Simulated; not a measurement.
# Li2O (111) on Zr(0001): work function and capacitance, part 2 of 6

Aim: how a film of Li2O (111) changes the work function of Zr(0001), and how thick it looks to a field.

Plane-wave DFT, LDA, built-in PAW.

So far: Set-up; The bare metal.

## (2) The bare metal (continued)

Running mean over 2.549 and then 2.667 Å of the planar mean; the ramp of the sawtooth is left out. Electron's electrostatic potential energy less the Fermi level against z:

```
z (Å)  electron's electrostatic potential energy less the Fermi level (eV)
    3                                                                 4.36
    4                                                                 4.35
    5                                                                 4.27
    6                                                                 3.65
    7                                                                0.784
    8                                                                -3.63
    9                                                                -7.11
   10                                                                -8.00
   11                                                                -7.97
   12                                                                -8.01
   13                                                                -8.06
   14                                                                -8.46
   15                                                                -8.83
   16                                                                -8.50
   17                                                                -5.54
   18                                                                -1.08
   19                                                                 2.76
   20                                                                 4.10
   21                                                                 4.29
   22                                                                 4.31
```

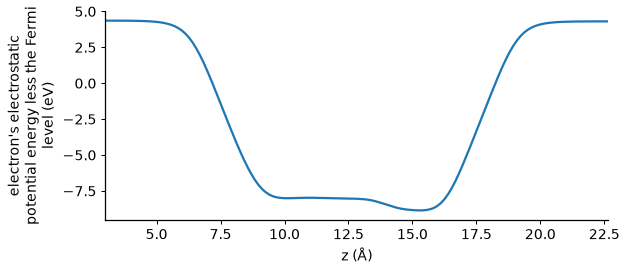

Electron's electrostatic potential energy less the Fermi level, plotted against z.

The relaxation took 4 steps and lowered the energy by 0.10 eV; the largest force on the free atoms ends at 0.0019 eV/Å.

The work function of the upper face is 4.31 eV.

## (3) Film on the metal, relaxed, 7 atoms, units 1

System of this step: 1 unit of Li2O (111) on Zr(0001). The cell holds 7 atoms: 4 Zr, 2 Li and 1 O. Its edges and angles: a = 3.267 Å, b = 3.267 Å, c = 29.527 Å, α = 90.0°, β = 90.0°, γ = 120.0°. Regions: metal, 4 atoms (4 Zr); film, 3 atoms (2 Li and 1 O). Vacuum lies along c.

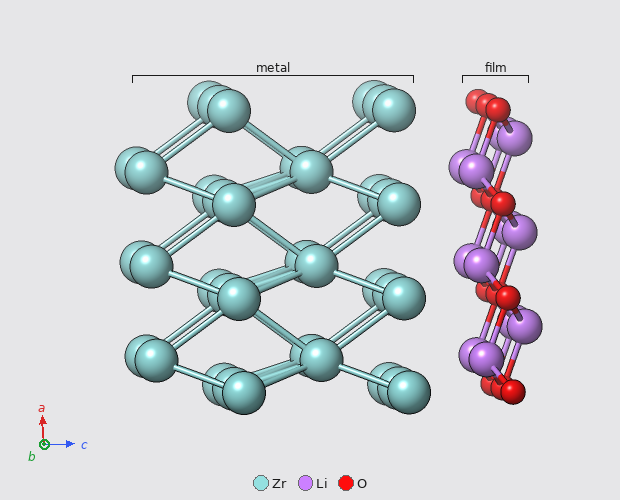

The cell of this step (zirconium light teal, lithium purple, oxygen red). Bonds to atoms that aren't drawn are left out. 3×2×1 cells are drawn. Some periodic images of atoms are drawn too.

The structure is relaxed first, because levels and dipoles at a surface follow the positions of the outer atoms.

The input, input.yaml:

```yaml
crystal:
  lattice:
    - [3.26683333, 0.0, 0.0]
    - [-1.63341666, 2.82916065, 0.0]
    - [0.0, 0.0, 29.5272685544]
  atoms:
    - { symbol: Zr, position: [0.33333333, 0.66666667, 0.3048029987] }
    - { symbol: Zr, position: [0.0, 0.0, 0.3911456667] }
    - { symbol: Zr, position: [0.33333333, 0.66666667, 0.4774883346] }
    - { symbol: Zr, position: [0.0, 0.0, 0.5638310026] }
    - { symbol: Li, position: [0.3333333333, 0.6666666667, 0.6500292906] }
    - { symbol: O, position: [0.9999999933, 6.7e-09, 0.6726131459] }
    - { symbol: Li, position: [0.6666666633, 0.3333333367, 0.6951970013] }
kpoints:
  mp_grid: { grid: [12, 12, 1] }
hamiltonian:
  xc: lda
scf:
  occupations: { method: fermi_dirac, width: 0.1 }
  convergence: { dr2_threshold: 1.0e-09 }
efield:
  axis: 3
  dipole_correction: true
  ramp_position: 0.97
  ramp_width: 0.06
relax:
  f_tol: 0.005
  max_steps: 90
  constraints: [{ sites: [0, 1] }]
output:
  write_potential: true
  write_density: true
  volumetric_format: npy
```

Launch:

```console
$ dft run input.yaml --threads 4 --pin off --max-ram 8192MiB --backend cpu --events-out ev --progress --plain --runs-dir out
```

Numbers of over 12 decimals in the logs are rounded to 6 here.

The log of the run:

```text
[...]
Crystal: 7 atoms, lattice volume = 272.903 Å³
Basis set: ecut = 420 eV, 5439 PW (Γ)
Bands: 37, of which v1, the nominal top of the filled ones, is band 30 counted from 1 (29 counted from 0)
Symmetry: 6 space group operations
[...]
k-points: 19 of 144 (time reversal used)
[...]
SCF iter   1: F=—  HF=-17269.030300 eV  |F-HF|=—  |Δ(HF+E_count)|=         —  Δρ=6.47e-3  dr2=1.32e0  ethr=1.77e-3  p=0.066 e·Å  D=4.34e-2 V/Å  ΔV_dip=-1.28 eV  dr2_dipole=6.27e-1  V_vac-E_F(+/−)=2.95/4.23 eV  ⟨swp⟩=7.8  Hψ=3058  notcnv=0
[...]
SCF iter  11: F=-17268.996860 eV  HF=-17268.996860 eV  |F-HF|=7.17e-10  |Δ(HF+E_count)|=   1.55e-9  Δρ=2.85e-7  dr2=9.56e-10  ethr=1.67e-12  p=0.108 e·Å  D=7.17e-2 V/Å  ΔV_dip=-2.12 eV  dr2_dipole=7.02e-11  V_vac-E_F(+/−)=2.25/4.36 eV  ⟨swp⟩=8.3  Hψ=4168  notcnv=0
SCF 1 converged in 11 iterations: F = -17268.996860 eV  dr2 = 9.56e-10
[...]
relax step   1: F+E_penalty+E_count = -17268.99686003 eV  Δ(F+E_penalty+E_count) = +0.000e0 eV  max|allowed force component| = 4.890e-1 eV/Å  Δτ_max = 0.0000 Å  (11 SCF iters, accepted)
[...]
SCF iter   1: F=—  HF=-17269.263896 eV  |F-HF|=—  |Δ(HF+E_count)|=         —  Δρ=9.76e-3  dr2=6.99e0  ethr=3.10e-3  p=0.108 e·Å  D=7.17e-2 V/Å  ΔV_dip=-2.12 eV  dr2_dipole=1.92e0  V_vac-E_F(+/−)=2.31/4.43 eV  ⟨swp⟩=4.1  Hψ=1915  notcnv=0
[...]
SCF iter  12: F=-17269.078791 eV  HF=-17269.078791 eV  |F-HF|=2.33e-10  |Δ(HF+E_count)|=  6.08e-10  Δρ=2.54e-7  dr2=5.88e-10  ethr=1.67e-12  p=0.104 e·Å  D=6.92e-2 V/Å  ΔV_dip=-2.04 eV  dr2_dipole=6.49e-11  V_vac-E_F(+/−)=2.31/4.36 eV  ⟨swp⟩=7.3  Hψ=3643  notcnv=0
SCF 2 converged in 12 iterations: F = -17269.078791 eV  dr2 = 5.88e-10
relax step   2: F+E_penalty+E_count = -17269.07879134 eV  Δ(F+E_penalty+E_count) = -8.193e-2 eV  max|allowed force component| = 2.849e-1 eV/Å  Δτ_max = 0.1985 Å  (12 SCF iters, accepted)
[...]
SCF iter  13: F=-17269.143126 eV  HF=-17269.143126 eV  |F-HF|=1.46e-11  |Δ(HF+E_count)|=  5.97e-10  Δρ=2.19e-7  dr2=2.22e-10  ethr=1.67e-12  p=0.117 e·Å  D=7.77e-2 V/Å  ΔV_dip=-2.29 eV  dr2_dipole=1.66e-11  V_vac-E_F(+/−)=2.07/4.36 eV  ⟨swp⟩=8.0  Hψ=4019  notcnv=0
SCF 3 converged in 13 iterations: F = -17269.143126 eV  dr2 = 2.22e-10
relax step   3: F+E_penalty+E_count = -17269.14312644 eV  Δ(F+E_penalty+E_count) = -6.434e-2 eV  max|allowed force component| = 1.754e-1 eV/Å  Δτ_max = 0.1918 Å  (13 SCF iters, accepted)
[...]
relax step   4: F+E_penalty+E_count = -17269.20064226 eV  Δ(F+E_penalty+E_count) = -5.752e-2 eV  max|allowed force component| = 1.685e-1 eV/Å  Δτ_max = 0.1946 Å  (16 SCF iters, accepted)
[...]
relax step   5: F+E_penalty+E_count = -17269.24090294 eV  Δ(F+E_penalty+E_count) = -4.026e-2 eV  max|allowed force component| = 8.812e-2 eV/Å  Δτ_max = 0.1938 Å  (16 SCF iters, accepted)
[...]
relax step   6: F+E_penalty+E_count = -17269.25112199 eV  Δ(F+E_penalty+E_count) = -1.022e-2 eV  max|allowed force component| = 2.368e-1 eV/Å  Δτ_max = 0.1914 Å  (14 SCF iters, accepted)
[...]
relax step   7: F+E_penalty+E_count = -17269.25896470 eV  Δ(F+E_penalty+E_count) = -7.843e-3 eV  max|allowed force component| = 5.684e-2 eV/Å  Δτ_max = 0.0798 Å  (11 SCF iters, accepted)
[...]
relax step   8: F+E_penalty+E_count = -17269.25981795 eV  Δ(F+E_penalty+E_count) = -8.532e-4 eV  max|allowed force component| = 3.684e-3 eV/Å  Δτ_max = 0.0214 Å  (10 SCF iters, accepted)
SCF iter   1: F=—  HF=-17269.260292 eV  |F-HF|=—  |Δ(HF+E_count)|=         —  Δρ=2.59e-4  dr2=2.78e-3  ethr=6.16e-5  p=0.102 e·Å  D=6.76e-2 V/Å  ΔV_dip=-2.00 eV  dr2_dipole=1.01e-5  V_vac-E_F(+/−)=2.36/4.36 eV  ⟨swp⟩=1.9  Hψ=1192  notcnv=0
[...]
SCF iter   9: F=-17269.259834 eV  HF=-17269.259834 eV  |F-HF|=6.91e-10  |Δ(HF+E_count)|=  6.80e-10  Δρ=2.66e-7  dr2=8.78e-10  ethr=1.67e-12  p=0.102 e·Å  D=6.77e-2 V/Å  ΔV_dip=-2.00 eV  dr2_dipole=4.22e-11  V_vac-E_F(+/−)=2.36/4.36 eV  ⟨swp⟩=7.2  Hψ=4552  notcnv=0
SCF 9 converged in 9 iterations: F = -17269.259834 eV  dr2 = 8.78e-10
relax step   9: F+E_penalty+E_count = -17269.25983394 eV  Δ(F+E_penalty+E_count) = -1.599e-5 eV  max|allowed force component| = 1.644e-3 eV/Å  Δτ_max = 0.0059 Å  (9 SCF iters, accepted)
NSCF: frozen V_eff on 19 k-points
[...]
SCF converged after 9 iterations
Free energy (F): -17269.259834 eV
[...]
Internal energy: -17269.014384 eV  (E = F + TS)
E sigma→0 (E₀):  -17269.137109 eV
Entropy (-TS):   -0.245450 eV (-35.064 meV/atom)
Fermi energy:    3.456400 eV
Dipole field:    D = 0.067741 V/Å  (p = 0.102164 e·Å, saw-weighted, corrected)
Work function:   Φ+ = 2.3624 eV   Φ− = 4.3626 eV
[...]
--- Forces (eV/Å), atoms counted from 1 ---
  atom   1  Zr     0.00000000     0.00000000     0.78422316
  atom   2  Zr    -0.00000000    -0.00000000    -0.78385301
  atom   3  Zr    -0.00000000     0.00000000    -0.00036809
  atom   4  Zr     0.00000000    -0.00000000     0.00131408
  atom   5  Li     0.00000000     0.00000000    -0.00071286
  atom   6  O      0.00000000    -0.00000000    -0.00164380
  atom   7  Li    -0.00000000    -0.00000000     0.00127768
  max |Σ_I F_I| component: 2.37e-4 eV/Å
--- Band table (eV; the first three rows and the last of 19) ---
  k-point 0: bands = [... 26 lower, 3.2951, 3.4398, 4.0444, 4.1560, 4.1560, 4.2014, 4.2014, 4.4199, ... 3 higher]
  k-point 1: bands = [... 26 lower, 3.3327, 3.4484, 3.7321, 3.9435, 4.0205, 4.0886, 4.2860, 4.3465, ... 3 higher]
  k-point 2: bands = [... 26 lower, 3.0169, 3.2101, 3.3854, 3.6318, 3.7525, 3.8289, 4.1556, 4.5338, ... 3 higher]
  k-point 18: bands = [... 26 lower, 2.3575, 2.7123, 2.9233, 3.2173, 3.5463, 3.5957, 3.6557, 3.7390, ... 3 higher]
--- Relaxed structure (9 steps of the walk, 9 accepted, 0 SCFs on fresh bases) ---
  F+E_penalty+E_count = -17269.25983394 eV   max|allowed force component| = 1.644e-3 eV/Å
  atoms:
    - { symbol: Zr, position: [0.333333, 0.666667, 0.3048029987] }
[...]
- { symbol: Zr, position: [0.333333, 0.666667, 0.475677] }
[...]
- { symbol: Li, position: [0.333333, 0.666667, 0.627419] }
    - { symbol: O, position: [1.0, -4.3135480402447816e-17, 0.641670] }
    - { symbol: Li, position: [0.666667, 0.333333, 0.663437] }
```

The job ended after 50 s (4 threads of Arm Neoverse V1, shared host; peak memory 0.6 GiB; 3.3 min of CPU time).

The steps of the relaxation:

```
step  energy less that of the first step (eV)  largest force component (eV/Å)
   1                                   0.0000                          0.4890
   2                                  -0.0819                          0.2849
   3                                  -0.1463                          0.1754
   4                                  -0.2038                          0.1685
   5                                  -0.2440                          0.0881
   6                                  -0.2543                          0.2368
   7                                  -0.2621                          0.0568
   8                                  -0.2630                          0.0037
   9                                  -0.2630                          0.0016
```

Forces are held to the 6 operations that the run works with; a distortion that breaks them can't arise in this run.

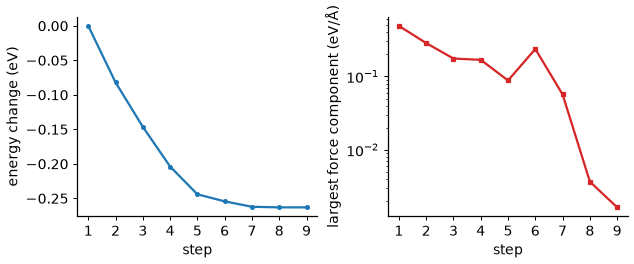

Energy and largest force along the relaxation.

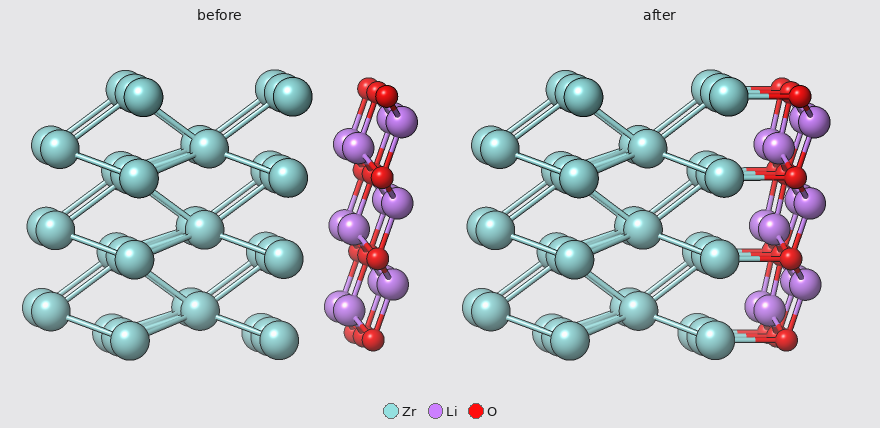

Before and after, at one scale. Bonds to atoms that aren't drawn are left out.

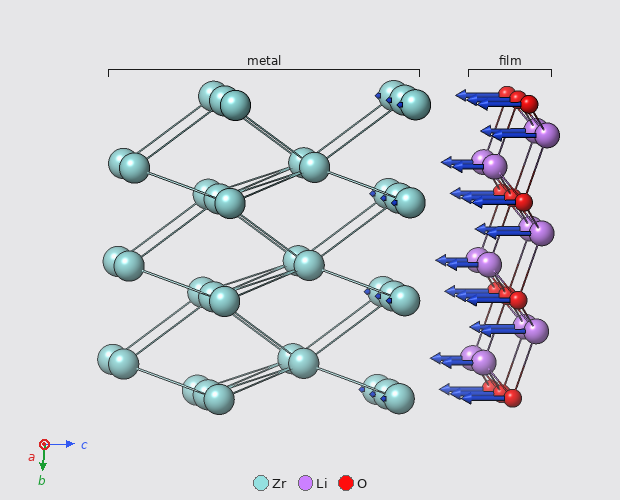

Displacements in the relaxation, exaggerated; the longest in the cell stands for 0.94 Å. Bonds to atoms that aren't drawn are left out. 2×3×1 cells are drawn. Some periodic images of atoms are drawn too.

The atoms that moved most (Å):

```
atom     dx     dy      dz  length
 Li7  0.000  0.000  -0.938   0.938
  O6  0.000  0.000  -0.914   0.914
 Li5  0.000  0.000  -0.668   0.668
 Zr4  0.000  0.000  -0.133   0.133
 Zr3  0.000  0.000  -0.053   0.053
```

This step gave:

```yaml
energy_at_zero_smearing: -17269.1371 eV
work_function_upper_face: 2.362 eV
dipole_along_the_normal: 0.1022 e·Å
step_between_the_vacuum_levels: -2.000 eV
```

Running mean over 2.549 and then 2.667 Å of the planar mean; the ramp of the sawtooth is left out. Electron's electrostatic potential energy less the Fermi level against z:

```
z (Å)  electron's electrostatic potential energy less the Fermi level (eV)
  5.0                                                                 4.27
  7.5                                                                -1.41
 10.0                                                                -7.99
 12.5                                                                -8.19
 15.0                                                                -8.28
 17.5                                                                -7.03
 20.0                                                                -2.51
 22.5                                                                 2.00
 25.0                                                                 2.35
```

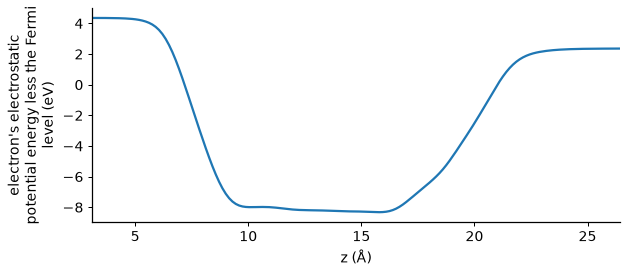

Electron's electrostatic potential energy less the Fermi level, plotted against z.

The relaxation took 9 steps and lowered the energy by 0.26 eV; the largest force on the free atoms ends at 0.0016 eV/Å.

The work function is now 2.36 eV, -1.95 eV from the bare metal.

## (4) Single point, 7 atoms, units 1, field 0.1 V/Å

A sawtooth potential applies the field, turning back in the middle of the vacuum. With the dipole correction the typed value is the field outside the slab. The induced dipole is small, so the SCF threshold is tight.

The input, input.yaml:

```yaml
crystal:
  lattice:
    - [3.2668333279, -2.9e-09, 0.0]
    - [-1.6334166614, 2.8291606533, 0.0]
    - [0.0, 0.0, 29.5272685544]
  atoms:
    - { symbol: Zr, position: [0.3333333333, 0.6666666667, 0.3048029987] }
    - { symbol: Zr, position: [0.0, 0.0, 0.3911456667] }
    - { symbol: Zr, position: [0.3333333333, 0.6666666667, 0.4756774848] }
    - { symbol: Zr, position: [0.0, 0.0, 0.5593224282] }
    - { symbol: Li, position: [0.3333333333, 0.6666666667, 0.6274186976] }
    - { symbol: O, position: [1.0, 0.0, 0.6416703595] }
    - { symbol: Li, position: [0.6666666667, 0.3333333333, 0.6634367271] }
kpoints:
  mp_grid: { grid: [12, 12, 1] }
hamiltonian:
  xc: lda
scf:
  occupations: { method: fermi_dirac, width: 0.1 }
  convergence: { dr2_threshold: 1.0e-10 }
efield:
  axis: 3
  dipole_correction: true
  ramp_position: 0.97
  ramp_width: 0.06
  amplitude: 0.1
output:
  write_potential: true
  write_density: true
  volumetric_format: npy
```

The log of the run:

```text
[...]
Crystal: 7 atoms, lattice volume = 272.903 Å³
Basis set: ecut = 420 eV, 5439 PW (Γ)
Bands: 37, of which v1, the nominal top of the filled ones, is band 30 counted from 1 (29 counted from 0)
Symmetry: 6 space group operations
[...]
k-points: 19 of 144 (time reversal used)
[...]
SCF iter   1: F=—  HF=-17275.309107 eV  |F-HF|=—  |Δ(HF+E_count)|=         —  Δρ=5.61e-2  dr2=1.11e2  ethr=3.10e-3  p=0.072 e·Å  D=4.75e-2 V/Å  ΔV_dip=-1.40 eV  dr2_dipole=4.27e1  V_vac-E_F(+/−)=8.79/7.48 eV  ⟨swp⟩=10.9  Hψ=3679  notcnv=0
[...]
SCF iter  23: F=-17269.274201 eV  HF=-17269.274201 eV  |F-HF|=1.46e-11  |Δ(HF+E_count)|=  1.67e-10  Δρ=5.21e-8  dr2=3.99e-11  ethr=1.00e-12  p=0.185 e·Å  D=1.23e-1 V/Å  ΔV_dip=-3.62 eV  dr2_dipole=1.96e-11  V_vac-E_F(+/−)=2.88/3.79 eV  ⟨swp⟩=8.3  Hψ=3117  notcnv=0
SCF 1 converged in 23 iterations: F = -17269.274201 eV  dr2 = 3.99e-11
[...]
SCF converged after 23 iterations
Free energy (F): -17269.274201 eV
[...]
Internal energy: -17269.029326 eV  (E = F + TS)
E sigma→0 (E₀):  -17269.151764 eV
Entropy (-TS):   -0.244875 eV (-34.982 meV/atom)
Fermi energy:    3.456761 eV
Dipole field:    D = 0.122711 V/Å  (p = 0.185068 e·Å, saw-weighted, corrected)
Work function:   not extracted (applied field tilts the vacuum); planar V_es + V_field profile in the machine report
[...]
--- Band table (eV; the first three rows and the last of 19) ---
  k-point 0: bands = [... 26 lower, 3.3166, 3.4271, 4.0435, 4.1570, 4.1570, 4.2018, 4.2018, 4.4214, ... 3 higher]
  k-point 1: bands = [... 26 lower, 3.3307, 3.4623, 3.7327, 3.9440, 4.0172, 4.0900, 4.2869, 4.3469, ... 3 higher]
  k-point 2: bands = [... 26 lower, 3.0150, 3.2100, 3.3854, 3.6298, 3.7624, 3.8382, 4.1559, 4.5358, ... 3 higher]
  k-point 18: bands = [... 26 lower, 2.3580, 2.7128, 2.9234, 3.2172, 3.5477, 3.5969, 3.6554, 3.7392, ... 3 higher]
```

Elapsed: 15 s, on 4 threads; peak memory 0.63 GiB.

Numbers from this step:

```
energy at zero smearing : -17269.1518 eV
dipole along the normal : 0.1851 e·Å
```

The dipole is 0.185 e·Å.

## (5) Atoms held, 7 atoms, units 1, field -0.1 V/Å

input.yaml: that of step 4 with these lines changed.

```diff
@@ -25,3 +25,3 @@
   ramp_width: 0.06
-  amplitude: 0.1
+  amplitude: -0.1
 output:
```

The log of the run:

```text
[...]
Crystal: 7 atoms, lattice volume = 272.903 Å³
Basis set: ecut = 420 eV, 5439 PW (Γ)
Bands: 37, of which v1, the nominal top of the filled ones, is band 30 counted from 1 (29 counted from 0)
Symmetry: 6 space group operations
[...]
k-points: 19 of 144 (time reversal used)
[...]
SCF iter   1: F=—  HF=-17275.322200 eV  |F-HF|=—  |Δ(HF+E_count)|=         —  Δρ=5.60e-2  dr2=1.11e2  ethr=3.10e-3  p=-0.072 e·Å  D=-4.76e-2 V/Å  ΔV_dip=1.40 eV  dr2_dipole=4.19e1  V_vac-E_F(+/−)=7.44/8.68 eV  ⟨swp⟩=10.8  Hψ=3691  notcnv=0
[...]
SCF iter  21: F=-17269.253789 eV  HF=-17269.253789 eV  |F-HF|=5.46e-11  |Δ(HF+E_count)|=   3.53e-9  Δρ=9.61e-8  dr2=6.66e-11  ethr=1.00e-12  p=0.019 e·Å  D=1.23e-2 V/Å  ΔV_dip=-0.36 eV  dr2_dipole=7.98e-12  V_vac-E_F(+/−)=1.88/4.88 eV  ⟨swp⟩=8.3  Hψ=3472  notcnv=0
SCF 1 converged in 21 iterations: F = -17269.253789 eV  dr2 = 6.66e-11
[...]
SCF converged after 21 iterations
Free energy (F): -17269.253789 eV
[...]
Internal energy: -17269.007848 eV  (E = F + TS)
E sigma→0 (E₀):  -17269.130818 eV
Entropy (-TS):   -0.245942 eV (-35.135 meV/atom)
Fermi energy:    3.451291 eV
Dipole field:    D = 0.012305 V/Å  (p = 0.018557 e·Å, saw-weighted, corrected)
Work function:   not extracted (applied field tilts the vacuum); planar V_es + V_field profile in the machine report
[...]
--- Band table (eV; the first three rows and the last of 19) ---
  k-point 0: bands = [... 26 lower, 3.2685, 3.4488, 4.0406, 4.1503, 4.1503, 4.1962, 4.1962, 4.4137, ... 3 higher]
  k-point 1: bands = [... 26 lower, 3.3259, 3.4347, 3.7268, 3.9382, 4.0193, 4.0825, 4.2803, 4.3413, ... 3 higher]
  k-point 2: bands = [... 26 lower, 3.0141, 3.2054, 3.3805, 3.6286, 3.7359, 3.8184, 4.1507, 4.5269, ... 3 higher]
  k-point 18: bands = [... 26 lower, 2.3522, 2.7070, 2.9184, 3.2126, 3.5402, 3.5897, 3.6512, 3.7340, ... 3 higher]
```

Wall time 14 s (4 threads); peak memory 0.63 GiB; 54 s of CPU time.

Numbers from this step:

```
energy at zero smearing : -17269.1308 eV
dipole along the normal : 0.01856 e·Å
```

The dipole is 0.0186 e·Å.

(Part 2 of 6 ends here.)

[Logs are printed without paths, hosts, clocks, repeated set-up lines and the standing remarks that a program may print on its own settings, such as how far it seeks lower states.]

[Hosts, paths, dates, database ids (printed as entryN), source tags and the programs' standing remarks are cut or masked in the printed files.]

[Maps of the electrostatic potential energy from the program leave out the sawtooth potential of an applied field or a dipole correction, so their vacuum need not be flat; planar profiles and work functions include it.]
